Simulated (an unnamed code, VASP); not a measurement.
# Ca2TeS: VASP beside the unnamed code

One calculation is typed for both programs; each brings its own data sets. How far apart do they land? The cell is invented: As first built, before any earlier steps moved the atoms (in the runner's words): it takes the CdS structure with some of its atoms replaced by other elements, volume scaled by an estimate. It may not be a known or stable phase. The cell is taken from a series of VASP runs on this material, whose earlier steps may have relaxed, scaled or displaced it; both programs get it as it stands. Valence electrons are named where the data sets of a main pair hold unlike numbers.

Program: the unnamed code. Level of theory: plane waves, with VASP 6.6.1 beside it; band structure at PBE, single point at PBE and electric field gradients at PBE. Results are calculated unless marked as measured.

### 1. Set-up

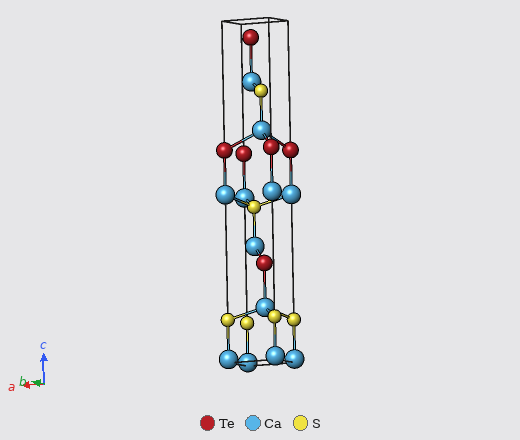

Start, viewed from a free direction; tellurium red, calcium blue, sulfur yellow. This picture shows the conventional cell, with its axes. Some periodic images of atoms are drawn too.

### 2. VASP: band structure, PBE

Levels along a path test the potential and the projectors away from the mesh points.

Lines of VASP's logs that name or quote its potential files are left out.

File INCAR:

```
SYSTEM = Ca2TeS
PREC = Accurate
ENCUT = 400
EDIFF = 1E-06
NELM = 100
ISMEAR = 0
SIGMA = 0.05
LREAL = .FALSE.
ALGO = Normal
GGA = PE
NBANDS = 30
LORBIT = 11
LWAVE = .FALSE.
LCHARG = .FALSE.
KPAR = 2
```

File POSCAR:

```
Ca2TeS
1.0
    2.3441484068      1.3533946540      7.8738150273
   -2.3441484068      1.3533946540      7.8738150273
    0.0000000000     -2.7067893079      7.8738150273
Te Ca S
1 2 1
Direct
    0.6217341323      0.6217341323      0.6217341323
    0.4919858784      0.4919858784      0.4919858784
    0.0104183776      0.0104183776      0.0104183776
    0.1258616117      0.1258616117      0.1258616117
```

File KPOINTS:

```
Automatic mesh
0
Gamma
5 5 5
0 0 0
```

File KPOINTS_OPT:

```
Line mode
16
Line-mode
Reciprocal
  0.00000000   0.00000000   0.00000000 GAMMA
  0.50000000   0.00000000   0.00000000 L

  0.50000000   0.00000000   0.00000000 L
  0.50000000   0.18636308  -0.18636308 B1

  0.81363692   0.50000000   0.18636308 B
  0.50000000   0.50000000   0.50000000 Z

  0.50000000   0.50000000   0.50000000 Z
  0.00000000   0.00000000   0.00000000 GAMMA

  0.00000000   0.00000000   0.00000000 GAMMA
  0.34318154   0.00000000  -0.34318154 X

  0.65681846   0.34318154   0.00000000 Q
  0.50000000   0.50000000   0.00000000 F

  0.50000000   0.50000000   0.00000000 F
  0.65681846   0.65681846   0.18636308 P1

  0.65681846   0.65681846   0.18636308 P1
  0.50000000   0.50000000   0.50000000 Z

  0.50000000   0.00000000   0.00000000 L
  0.81363692   0.34318154   0.34318154 P
```

The projector-augmented-wave data sets are Te, Ca_sv and S (PBE family, release 64).

The run is started by

```
$ mpirun -np 2 vasp_std
```

Numbers of over 12 decimals in the logs are rounded to 6 here.

The program printed:

```text
[banner, memory and clock lines left out]
running    2 mpi-ranks, on    1 nodes
 distrk:  each k-point on    1 cores,    2 groups
 distr:  one band on    1 cores,    1 groups

 POSCAR found type information on POSCAR TeCaS
 POSCAR found :  3 types and       4 ions
 LDA part: xc-table for (Slater+PW92), standard interpolation
 POSCAR, INCAR and KPOINTS ok, starting setup
 FFT: planning ... GRIDC
 FFT: planning ... GRID_SOFT
 FFT: planning ... GRID
 WAVECAR not read
 entering main loop
       N       E                     dE             d eps       ncg     rms          rms(c)
DAV:   1     0.216073575774E+03    0.21607E+03   -0.11930E+04  1180   0.764E+02
DAV:   2    -0.190667809233E+01   -0.21798E+03   -0.20754E+03  1304   0.235E+02
DAV:   3    -0.175252546514E+02   -0.15619E+02   -0.15461E+02  1842   0.520E+01
DAV:   4    -0.184735510953E+02   -0.94830E+00   -0.94080E+00  1740   0.108E+01
DAV:   5    -0.184963863050E+02   -0.22835E-01   -0.22834E-01  1626   0.160E+00    0.658E+00
DAV:   6    -0.176110379030E+02    0.88535E+00   -0.13184E+00  1368   0.353E+00    0.423E+00
DAV:   7    -0.175349132186E+02    0.76125E-01   -0.40900E-01  1456   0.239E+00    0.230E+00
DAV:   8    -0.175591612417E+02   -0.24248E-01   -0.81083E-02  1440   0.139E+00    0.478E-01
DAV:   9    -0.175580507318E+02    0.11105E-02   -0.68192E-03  1464   0.420E-01    0.224E-01
DAV:  10    -0.175603356305E+02   -0.22849E-02   -0.25574E-03  1356   0.175E-01    0.919E-02
DAV:  11    -0.175614611269E+02   -0.11255E-02   -0.97096E-04  1358   0.116E-01    0.529E-02
DAV:  12    -0.175615806691E+02   -0.11954E-03   -0.19552E-04  1442   0.495E-02    0.182E-02
DAV:  13    -0.175616049599E+02   -0.24291E-04   -0.43473E-05  1550   0.257E-02    0.108E-02
DAV:  14    -0.175616050601E+02   -0.10020E-06   -0.50490E-06  1384   0.844E-03
   1 F= -.17561605E+02 E0= -.17561605E+02  d E =-.715311E-17
 Start KPOINTS_OPT (optional k-point list driver)
k-point batch [1-19\144]
       N       E                     dE             ncg
DAV:   1    -0.379556139849E+04   -0.11777E+05     1164
DAV:   2    -0.789260432956E+04   -0.40970E+04     1354
DAV:   3    -0.816419708387E+04   -0.27159E+03     1810
DAV:   4    -0.818168336381E+04   -0.17486E+02     1784
DAV:   5    -0.818206206932E+04   -0.37871E+00     1650
DAV:   6    -0.818206587297E+04   -0.38037E-02     1648
DAV:   7    -0.818206599378E+04   -0.12081E-03     1706
DAV:   8    -0.818206599550E+04   -0.17222E-05     1384
DAV:   9    -0.818206599562E+04   -0.11895E-06     1078
[...]
k-point batch [134-144\144]
       N       E                     dE             ncg
DAV:   1     0.197333386322E+04   -0.10766E+05      676
DAV:   2    -0.344268899796E+03   -0.23176E+04      776
DAV:   3    -0.505251471314E+03   -0.16098E+03     1034
DAV:   4    -0.516201939877E+03   -0.10950E+02     1050
DAV:   5    -0.516439978169E+03   -0.23804E+00      924
DAV:   6    -0.516441668178E+03   -0.16900E-02      976
DAV:   7    -0.516441719224E+03   -0.51047E-04      964
DAV:   8    -0.516441720697E+03   -0.14725E-05      856
DAV:   9    -0.516441720756E+03   -0.59712E-07      538
```

Hardware: 2 MPI ranks of Intel Xeon Platinum 8488C (Sapphire Rapids), shared host.

From OUTCAR (step 2):

```text
ion  position               nearest neighbor table
   1  0.622  0.622  0.622-   3 3.01   3 3.01   3 3.01   2 3.06
   2  0.492  0.492  0.492-   4 2.82   4 2.82   4 2.82   1 3.06
   3  0.010  0.010  0.010-   4 2.73   1 3.01   1 3.01   1 3.01
   4  0.126  0.126  0.126-   3 2.73   2 2.82   2 2.82   2 2.82

  LATTYP: Found a trigonal (rhomboedric) cell.
 ALAT       =     8.3260838290
 COS(alpha) =     0.8414673776

 Subroutine GETGRP returns: Found  6 space group operations
 (whereof  6 operations were pure point group operations)

The static configuration has the point symmetry C_3v.

 Found     19 irreducible k-points:

   k-points           NKPTS =     19   k-points in BZ     NKDIM =     19   number of bands    NBANDS=     30

   dimension x,y,z NGX =    54 NGY =   54 NGZ =   54
   dimension x,y,z NGXF=   108 NGYF=  108 NGZF=  108

   ENCUT  =  400.0 eV  29.40 Ry    5.42 a.u.  13.58 13.58 13.58*2*pi/ulx,y,z

   NELECT =      32.0000    total number of electrons

 k-points in reciprocal lattice and weights: Automatic mesh
   0.00000000  0.00000000  0.00000000       0.008
   0.20000000 -0.00000000 -0.00000000       0.048
   0.40000000  0.00000000  0.00000000       0.048
   0.20000000  0.20000000 -0.00000000       0.048
   0.40000000  0.20000000  0.00000000       0.096
  -0.40000000  0.20000000 -0.00000000       0.096
  -0.20000000  0.20000000  0.00000000       0.048
   0.40000000  0.40000000  0.00000000       0.048
  -0.40000000  0.40000000  0.00000000       0.048
[...]
0.40000000  0.40000000  0.40000000       0.016
  -0.40000000  0.40000000  0.40000000       0.048

 average (electrostatic) potential at core
       1 -91.0712       2 -48.0560       3 -47.5664       4 -88.6310

 E-fermi :   1.3474

 k-point     1 :       0.0000    0.0000    0.0000
  band No.  band energies     occupation
    ...
     12      -0.2442      2.00000
     13      -0.2442      2.00000
     14       0.2172      2.00000
     15       1.0530      2.00000
     16       1.0530      2.00000
     17       3.4296      0.00000
     18       5.2717      0.00000
     19       5.4994      0.00000
     20       5.4994      0.00000
     21       5.5811      0.00000
    ...

 k-point     2 :       0.2000   -0.0000   -0.0000
  band No.  band energies     occupation
    ...
     12      -0.5484      2.00000
     13      -0.2165      2.00000
     14       0.2411      2.00000
     15       0.4349      2.00000
     16       0.9992      2.00000
     17       4.0582      0.00000
     18       4.8758      0.00000
     19       5.0751      0.00000
     20       5.3650      0.00000
     21       5.5659      0.00000
    ...

 k-point     3 :       0.4000    0.0000    0.0000
  band No.  band energies     occupation
    ...
     12      -0.3970      2.00000
     13      -0.2958      2.00000
     14      -0.1733      2.00000
     15       0.2665      2.00000
     16       0.9094      2.00000
     17       4.0545      0.00000
     18       4.5016      0.00000
     19       5.0588      0.00000
     20       5.4641      0.00000
     21       5.6033      0.00000
    ...

  Total       -0.0325348     -0.0325348      0.0117499     -0.0000000      0.0000000      0.0000000
  in kB       -0.3477867     -0.3477867      0.1256024     -0.0000000      0.0000000      0.0000000
  external PRESSURE =      -0.1899903 kB  Pullay stress =       0.0000000 kB

  energy-cutoff  :      400.00
  volume of cell :      149.88
      direct lattice vectors                 reciprocal lattice vectors
     2.344148407  1.353394654  7.873815027     0.213297076  0.123147129  0.042334413
    -2.344148407  1.353394654  7.873815027    -0.213297076  0.123147129  0.042334413
     0.000000000 -2.706789308  7.873815027     0.000000000 -0.246294259  0.042334413

 POSITION                                       TOTAL-FORCE (eV/Angst)
 -----------------------------------------------------------------------------------
      0.00000      0.00000     14.68626         0.000000     -0.000000     -0.005312
      0.00000      0.00000     11.62142         0.000000      0.000000      0.000197
      0.00000      0.00000      0.24610         0.000000     -0.000000     -0.003725
      0.00000      0.00000      2.97303         0.000000      0.000000      0.008839
 -----------------------------------------------------------------------------------
    total drift:                               -0.000000      0.000000     -0.000789

  FREE ENERGIE OF THE ION-ELECTRON SYSTEM (eV)
  ---------------------------------------------------
  free  energy   TOTEN  =       -17.5616050601 eV

  energy  without entropy=      -17.5616050601  energy(sigma->0) =      -17.56160506

 total charge
# of ion       s       p       d       tot
------------------------------------------
    1        1.338   2.173   0.004   3.514
    2        2.037   5.843   0.212   8.091
    3        2.047   5.850   0.248   8.144
    4        1.315   2.444   0.000   3.759
--------------------------------------------------
tot          6.736  16.309   0.463  23.508

[... 3 further parts left out ...]
```

Spin-orbit coupling is off here; with elements this heavy it splits and shifts levels by tenths of an eV or more.

### 3. The unnamed code: band structure, PBE

The unnamed code runs on its default PAW (the set named soft_2) files.

The same cell, functional, mesh and smearing now go to the unnamed code, which takes its cutoff from its data sets.

File input.yaml:

```yaml
crystal:
  lattice:
    - [2.3441484068, 1.353394654, 7.8738150273]
    - [-2.3441484068, 1.353394654, 7.8738150273]
    - [0.0, -2.7067893079, 7.8738150273]
  atoms:
    - { symbol: Te, position: [0.6217341323, 0.6217341323, 0.6217341323] }
    - { symbol: Ca, position: [0.4919858784, 0.4919858784, 0.4919858784] }
    - { symbol: Ca, position: [0.0104183776, 0.0104183776, 0.0104183776] }
    - { symbol: S, position: [0.1258616117, 0.1258616117, 0.1258616117] }
hamiltonian:
  xc: pbe
  pseudopotentials: { kind: paw }
kpoints:
  mp_grid: { grid: [5, 5, 5] }
  band_path:
    path:
      - [0.0, 0.0, 0.0]
      - [0.13333, 0.0, 0.0]
      - [0.3, 0.0, 0.0]
      - [0.46667, 0.0, 0.0]
      - [0.5, 0.03727, -0.03727]
      - [0.5, 0.09939, -0.09939]
      - [0.5, 0.16151, -0.16151]
      - [0.77182, 0.5, 0.22818]
      - [0.66727, 0.5, 0.33273]
      - [0.56273, 0.5, 0.43727]
      - [0.5, 0.5, 0.5]
      - [0.46667, 0.46667, 0.46667]
      - [0.3, 0.3, 0.3]
      - [0.13333, 0.13333, 0.13333]
      - [0.0, 0.0, 0.0]
      - [0.11439, 0.0, -0.11439]
      - [0.20591, 0.0, -0.20591]
      - [0.3203, 0.0, -0.3203]
      - [0.62545, 0.37455, 0.0]
      - [0.57318, 0.42682, 0.0]
      - [0.52091, 0.47909, 0.0]
      - [0.52091, 0.52091, 0.02485]
      - [0.57318, 0.57318, 0.08697]
      - [0.62545, 0.62545, 0.14909]
      - [0.64636, 0.64636, 0.20727]
      - [0.59409, 0.59409, 0.31182]
      - [0.54182, 0.54182, 0.41636]
      - [0.5, 0.0, 0.0]
      - [0.60455, 0.11439, 0.11439]
      - [0.70909, 0.22879, 0.22879]
      - [0.81364, 0.34318, 0.34318]
    npoints: 1
scf:
  occupations: { method: gaussian, width: 0.05 }
  n_extra_bands: 8
output:
  forces: true
  stress: true
  eigenvalues: true
```

The run is started by

```
$ dft run input.yaml --threads 2 --pin off --max-ram 4608MiB --backend cpu --events-out ev --progress --plain --runs-dir out
```

The program printed:

```text
basis.fft_grid_basis auto: the FFT boxes are laid along the combinations [[1, 0, -1], [0, 1, -1], [0, 0, 1]] of the cell's own vectors, 4.688, 4.688 and 8.326 Å long. The dense box has 32×32×60 points. Along the cell's own vectors, as sized, it would have 60×60×60, 3.52 times as many. Of the 6 symmetry operations that the crystal satisfies within crystal.symmetry.tolerance (time reversal apart; of a slab, those that  [...]
scf.n_extra_bands = 8 over 21 filled bands (N_el = 42.0): the run solves 29 bands
Engine: dft, aarch64-unknown-linux-gnu
Pseudopotentials: kind: paw
Pseudopotential: Te, paw, valence charge 16, recommended cutoff 420 eV (normal), Te.paw
Pseudopotential: Ca, paw, valence charge 10, recommended cutoff 420 eV (normal), Ca.paw
Pseudopotential: S, paw, valence charge 6, recommended cutoff 420 eV (normal), S.paw
Functional definition: PBE
  parameter kappa = 0.804
  parameter beta = 0.066725
  exchange = pbe_x(kappa = kappa, mu = beta*pi^2/3)
  correlation = pbe_c(beta = beta)
Crystal: 4 atoms, lattice volume = 149.881 Å³
Basis set: ecut = 420 eV, 2925 PW (Γ), FFT grids on a1−a3, a2−a3, a3, exchange–correlation on 64×64×120 points (8 copies of the dense FFT grid, shifted against one another)
Bands: 29, of which v1, the nominal top of the filled ones, is band 21 counted from 1 (20 counted from 0)
Symmetry: 6 space group operations
Space group: R3m (ITA 160), of the structure as read, at distance tolerance 5.3e-5 Å
k-points: 19 of 125 (time reversal used)
Non-local potential: Te, projectors of the file, l = 0: 2, l = 1: 2, l = 2: 2, l = 3: 2
Non-local potential: Ca, projectors of the file, l = 0: 3, l = 1: 2, l = 2: 2
Non-local potential: S, projectors of the file, l = 0: 2, l = 1: 2, l = 2: 2
PAW form: soft (Blöchl's): semilocal exchange-correlation on the pseudo side does not see the compensation charge
PAW one-centre angular grid: Te, 590 points (default); XC on 64 Gauss nodes
PAW one-centre angular grid: Ca, 110 points (default); XC on 64 Gauss nodes
PAW one-centre angular grid: S, 110 points (default); XC on 64 Gauss nodes
Initial density: superposition of atomic densities (neutral atoms: chi_scale 0, normalization atom), corrected by the library's trained network
Initial wavefunctions: pseudopotential atomic-orbital guess
Functional: x = pbe(κ = 0.804, μ = 0.219515), c = pbe(β = 0.066725)
SCF iter   1: F=—  HF=-11522.214603 eV  |F-HF|=—  |Δ(HF+E_count)|=         —  Δρ=1.19e-3  dr2=5.67e-3  ethr=1.77e-3  ⟨swp⟩=9.5  Hψ=3278  notcnv=0  defer=1
preconditioner: auto → Resta (q_TF=auto, 2.207 Å⁻¹)  ε∞=3.5  [insulator: Δε(μ)=2.332 eV  Ē_g=7.707 eV  σ=0.050 eV  W_gap=1.00  n_scr=28 (ndim 8)  ℏωp=12.1 eV  f_vac=0.121  D(μ)=0.00/eV (n_scr^D=0)  ε∞_Penn≈3.5]
SCF iter   2: F=—  HF=-11522.214672 eV  |F-HF|=—  |Δ(HF+E_count)|=   6.91e-5  Δρ=5.50e-4  dr2=1.08e-3  ethr=1.35e-5  ⟨swp⟩=2.1  Hψ=987  notcnv=0  defer=10
SCF iter   3: F=—  HF=-11522.214831 eV  |F-HF|=—  |Δ(HF+E_count)|=   1.59e-4  Δρ=2.36e-4  dr2=2.26e-4  ethr=2.58e-6  ⟨swp⟩=2.0  Hψ=650  notcnv=0  defer=10
SCF iter   4: F=—  HF=-11522.214927 eV  |F-HF|=—  |Δ(HF+E_count)|=   9.67e-5  Δρ=8.11e-5  dr2=1.98e-5  ethr=5.39e-7  ⟨swp⟩=2.0  Hψ=634  notcnv=0  defer=10
SCF iter   5: F=—  HF=-11522.214923 eV  |F-HF|=—  |Δ(HF+E_count)|=   4.31e-6  Δρ=2.41e-5  dr2=1.73e-6  ethr=4.72e-8  ⟨swp⟩=2.0  Hψ=770  notcnv=0  defer=10
SCF iter   6: F=—  HF=-11522.214925 eV  |F-HF|=—  |Δ(HF+E_count)|=   2.45e-6  Δρ=9.31e-6  dr2=2.76e-7  ethr=4.12e-9  ⟨swp⟩=2.0  Hψ=669  notcnv=0  defer=10
SCF iter   7: F=-11522.214926 eV  HF=-11522.214926 eV  |F-HF|=2.21e-8  |Δ(HF+E_count)|=   2.36e-7  Δρ=3.15e-6  dr2=3.80e-8  ethr=2.38e-10  ⟨swp⟩=10.9  Hψ=2774  notcnv=0
SCF 1 converged in 7 iterations: F = -11522.214926 eV  dr2 = 3.80e-8
  greatest PAW one-centre occupation: 0.998 electrons in one spin orbital (limit 2), on the Te atom at site 0 (counted from 0), in its partial waves of l = 2
NSCF: frozen V_eff on 31 k-points
SCF converged after 7 iterations
Free energy (F): -11522.214926 eV
Harris-Foulkes:  -11522.214926 eV  (|F-HF|=2.21e-8)
Internal energy: -11522.214926 eV  (E = F + TS)
E sigma→0 (E₀):  -11522.214926 eV
Fermi energy:    4.715442 eV
--- Per-component energies (eV) ---
  E_band       = -661.995883
  E_kinetic    = 843.304728
  E_local      = -3748.073382  (includes V_loc(G=0)·N_el)
  E_nonlocal   = -154.342166
  E_hartree    = 1723.693102
  E_xc         = -496.861533
  E_vxc        = -535.114093  (∫ρ·V_xc dr)
  E_paw        = -6979.999167  (= ΣΔE_a)
  E_vpaw       = -515.160211  (= ΣTr[D̂ρ^β])
  E_aug_tail   = -0.000191  (compensation charges beyond the density's cutoff)
  E_ewald      = -2709.936317
  E_smearing   = -0.000000  (= −TS)
  E_closure    = 0.000000  (closes the sum)
  Σ components = -11522.214926   (vs F -11522.214926, Δ=0.00e0)
--- Forces (eV/Å), atoms counted from 1 ---
  atom   1  Te     0.00000000     0.00000000     0.00078154
  atom   2  Ca     0.00000000     0.00000000     0.00238140
  atom   3  Ca     0.00000000    -0.00000000    -0.00628276
  atom   4  S      0.00000000     0.00000000     0.00322598
  max |Σ_I F_I| component: 1.06e-4 eV/Å
--- Stress (GPa, compression-positive) ---
       -0.107570       0.000000       0.000000
        0.000000      -0.107570       0.000000
        0.000000       0.000000      -0.070609
  P = ⅓ Tr σ = -0.0952 GPa (-0.952 kbar)
--- Band table (eV; the first three rows and the last of 19) ---
  k-point 0: bands = [... 17 lower, 2.2248, 2.6861, 3.5211, 3.5211, 5.9004, 7.7413, 7.9649, 7.9649, ... 4 higher]
  k-point 1: bands = [... 17 lower, 2.2521, 2.7097, 2.9042, 3.4670, 6.5283, 7.3451, 7.5453, 7.8306, ... 4 higher]
  k-point 2: bands = [... 17 lower, 2.1740, 2.2947, 2.7341, 3.3769, 6.5261, 6.9725, 7.5255, 7.9297, ... 4 higher]
  k-point 18: bands = [... 17 lower, 2.2541, 2.4702, 3.0374, 3.4732, 6.9400, 7.4304, 7.5667, 7.9306, ... 4 higher]
```

The job ended after 15 s (2 threads of Arm Neoverse N1, shared host; peak memory 0.37 GiB).

Reading the cycles: dr2 is the Hartree energy of the density residual (eV), the measure of convergence; HF is the Harris–Foulkes estimate of the energy, which meets the free energy F at convergence.

[end of part 1 of 2]

[Lines on the potential files, build, host, timing and source positions are cut from VASP's logs without a mark.]

[Logs are printed without paths, hosts, clocks, repeated set-up lines and the standing remarks that a program may print on its own settings, such as how far it seeks lower states.]

[Hosts, paths, dates, database ids (printed as entryN), source tags and the programs' standing remarks are cut or masked in the printed files.]
